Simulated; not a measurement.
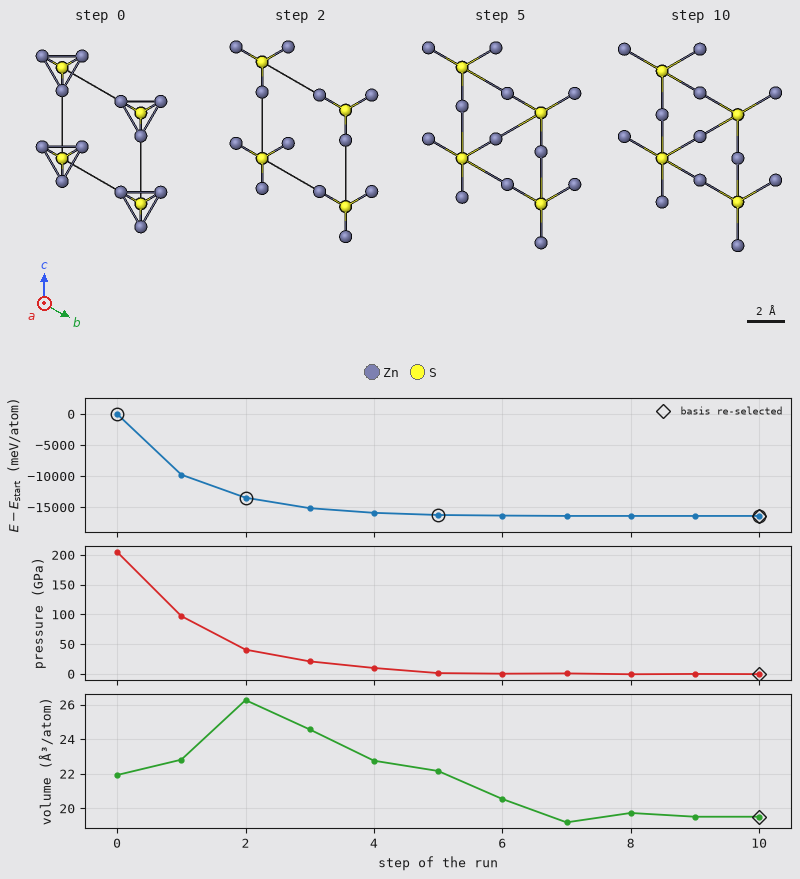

Frames of a relaxation of crystalline Zn₄S (a generated structure, set up in I-43m) (coarse preliminary run), marked on the history of the run. Style: ball-and-stick. Shown: the cell of the calculation, along the a axis.

These are results of DFT PBE, scalar-relativistic, plane waves, PAW, not measurements.

The input:
```yaml
crystal:
  lattice:
    - [-3.01526151, 3.01526151, 3.01526151]
    - [3.01526151, -3.01526151, 3.01526151]
    - [3.01526151, 3.01526151, -3.01526151]
  atoms:
    - { symbol: Zn, position: [0.0, 0.0, 0.74631286] }
    - { symbol: Zn, position: [0.74631286, 0.0, 0.0] }
    - { symbol: Zn, position: [0.0, 0.74631286, 0.0] }
    - { symbol: Zn, position: [0.25368714, 0.25368714, 0.25368714] }
    - { symbol: S, position: [0.0, 0.0, 0.0] }
basis:
  ecutwfc: 420
kpoints:
  mp_grid: { grid: [4, 4, 4] }
hamiltonian:
  xc: pbe
scf:
  occupations: { method: gaussian, width: 0.1 }
  lower_state_search: "off"
output:
  forces: true
  stress: true
  eigenvalues: true
relax:
  adjacent_minimum: "off"
  f_tol: 0.04
  max_steps: 70
  cell: { stress_tol: 0.4 }
```

Command:
```bash
dft run input.yaml --threads 1 --pin off --max-ram 2560MiB --backend cpu --events-out ev --progress --plain --runs-dir out
```

What happens along the run?

The energy falls by 16382 meV per atom in 9 accepted moves (10 points after the start). The largest force component goes from 48 to 0.00068 eV/Å. The pressure goes from 205.06 to −0.28 GPa. At 1 point the geometry stayed and the basis and grid were re-selected for the new cell (energy shift of 0.9 meV per atom at most each time). The largest moves relative to the cell, 1.24 Å, are those of Zn1, Zn2, Zn3 and Zn4. Zn4 goes along [1 1 1]. S stays in place. The drawn cell changes as follows: a = b = c 5.223 → 5.024 Å (−3.8 %); the volume changes by −11.0 %. Some distances before and after: Zn1–Zn2 2.164 → 4.101 Å, Zn1–S5 3.898 → 2.512 Å, Zn1–S5 (another image) 1.325 → 2.511 Å. New near contacts form: Zn1–S5 (3.90 → 2.51 Å), Zn2–S5 (3.90 → 2.51 Å), Zn3–S5 (3.90 → 2.51 Å), Zn4–S5 (3.90 → 2.51 Å). Near contacts open: Zn1–Zn2 (2.16 → 4.10 Å), Zn1–Zn3 (2.16 → 4.10 Å), Zn1–Zn4 (2.16 → 4.10 Å), Zn2–Zn3 (2.16 → 4.10 Å). The space group (tolerance 0.01 Å) goes from I-43m (No. 217) to Im-3m (No. 229). Cost: 41 s on 1 thread of Intel(R) Xeon(R) Processor @ 2.70GHz (shared host), peak memory 0.37 GiB. Energy changes below include the shifts from bases selected anew. From step 0 to 2: Zn atoms move most (0.32 Å), volume +19.7 %, energy −13448 meV per atom. From step 2 to 5: Zn atoms move most (0.60 Å), volume −15.6 %, energy −2780 meV per atom. From step 5 to 10: Zn atoms move most (0.37 Å), volume −11.9 %, energy −154 meV per atom.
